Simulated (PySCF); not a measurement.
# Run report: C5H6F2S, excited-state calculation

The run: excited-state calculation of C5H6F2S, SMILES F[C@@H]1CC=CS[C@@H]1F. Method and program: TDA HSE06/pcSseg-1, vertical, IEF-PCM tetrahydrofuran (non-equilibrium linear response), core orbitals frozen in the response (PySCF 2.14.0).

The geometry comes from this level: GFN2-xTB. It belongs to a series of runs on one base structure; here: solvent tetrahydrofuran; HSE06/pcSseg-1; 1 states, TDA; damp 0.3; guess vsap.

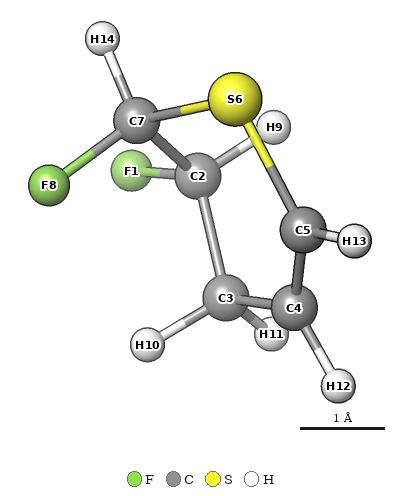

**Figure 1.** The input geometry (ball-and-stick view, seen at a tilt; atoms are numbered from 1 in the order of the input). Bond lengths as drawn: C–C 1.32 to 1.52 Å, C–F 1.37 to 1.38 Å, C–H 1.08 to 1.10 Å and C–S 1.76 to 1.82 Å.

Input
```
{"job": {"kind": "uv", "xc": "HSE06", "basis": "pcSseg-1", "solvent": "tetrahydrofuran", "nstates": 1, "ntriplets": 0, "tda": true, "scf": {"damp": 0.3, "guess": "vsap"}}, "charge": 0, "multiplicity": 1}
F     -0.864092    -2.274843    -0.035937
C     -0.485849    -1.032405    -0.497252
C      0.904458    -0.688559     0.017079
C      1.330255     0.677986    -0.421017
C      0.523200     1.639177    -0.845154
S     -1.227209     1.551458    -0.961209
C     -1.510554     0.004042    -0.048597
F     -1.413067     0.231366     1.295086
H     -0.506840    -1.092508    -1.593105
H      0.897284    -0.744802     1.111237
H      1.613367    -1.435755    -0.344857
H      2.389599     0.880126    -0.360058
H      0.885530     2.604084    -1.158098
H     -2.536761    -0.319840    -0.249978
```

The first line tells a small driver script what to run in PySCF; the rest is the geometry in Å.

Command:
```bash
OMP_NUM_THREADS=1 python <driver script> task.json out
```

What the program printed
```
final grid: 123232 points
cycle   1  E = -787.9195982750  dE =  1.883e+00  |g| = 3.548e+00  |ddm| = 7.123e+00
cycle   2  E = -773.1885374367  dE =  1.473e+01  |g| = 9.004e+00  |ddm| = 1.027e+01
cycle   3  E = -790.8249543132  dE = -1.764e+01  |g| = 1.662e+00  |ddm| = 7.662e+00
cycle   4  E = -791.3038398248  dE = -4.789e-01  |g| = 9.184e-01  |ddm| = 2.251e+00
cycle   5  E = -791.4361316158  dE = -1.323e-01  |g| = 1.234e-01  |ddm| = 8.069e-01
cycle   6  E = -791.4386139507  dE = -2.482e-03  |g| = 7.159e-02  |ddm| = 1.786e-01
cycle   7  E = -791.4395985681  dE = -9.846e-04  |g| = 1.421e-02  |ddm| = 6.788e-02
cycle   8  E = -791.4396380243  dE = -3.946e-05  |g| = 5.305e-03  |ddm| = 1.631e-02
cycle   9  E = -791.4396436529  dE = -5.629e-06  |g| = 1.344e-03  |ddm| = 5.231e-03
cycle  10  E = -791.4396440669  dE = -4.140e-07  |g| = 3.075e-04  |ddm| = 1.237e-03
cycle  11  E = -791.4396440828  dE = -1.593e-08  |g| = 8.084e-05  |ddm| = 3.020e-04
cycle  12  E = -791.4396440841  dE = -1.271e-09  |g| = 2.831e-05  |ddm| = 9.645e-05
cycle  13  E = -791.4396440843  dE = -1.678e-10  |g| = 5.865e-06  |ddm| = 2.814e-05
converged SCF energy = -791.4396440843

Static polarisability (au): isotropic 84.866, principal 57.368 89.799 107.431

Singlet excitations
state   eV       nm        f      main configurations
  1   5.7042    217.4   0.03474   H->L+1 0.70, H->L 0.27
```

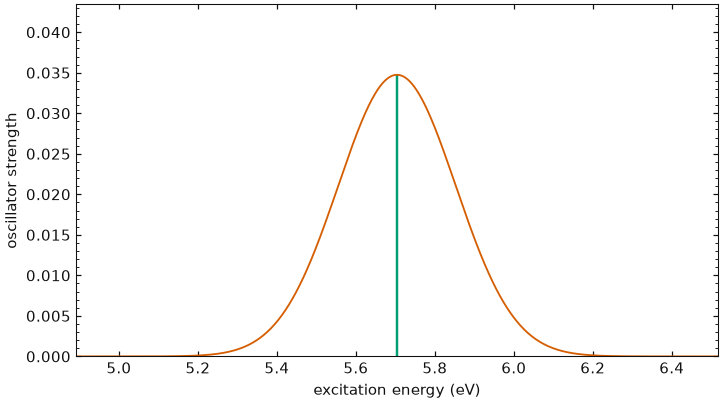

**Figure 2.** Computed excitations as sticks (degenerate states added up, dark ones marked on the axis), with a Gaussian envelope of 0.35 eV full width at half maximum, scaled to the tallest. Of the 1 states the lowest lies at 5.70 eV (f = 0.035); the strongest line is at 5.70 eV, or 217 nm (f = 0.035).

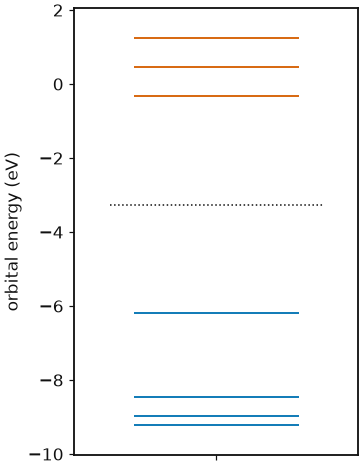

**Figure 3.** Orbital energies near the frontier; the dotted line parts filled from empty levels, and levels within 0.02 eV of each other stand side by side. Highest filled −6.20 eV, lowest empty −0.32 eV, 5.88 eV apart.

Summary

- outcome: converged
- total energy: −791.439644 hartree
- HOMO: −6.20 eV
- LUMO: −0.32 eV
- dipole moment: 2.37 D
- mean polarisability: 84.87 a.u.
- lowest excitation: 5.70 eV
- hardware: 1 CPU thread, shared host
- wall time: 61 s
- peak memory: 1.2 GiB

Remarks

Settings chosen away from the usual ones: solvent tetrahydrofuran; HSE06/pcSseg-1; 1 states, TDA; damp 0.3; guess vsap.
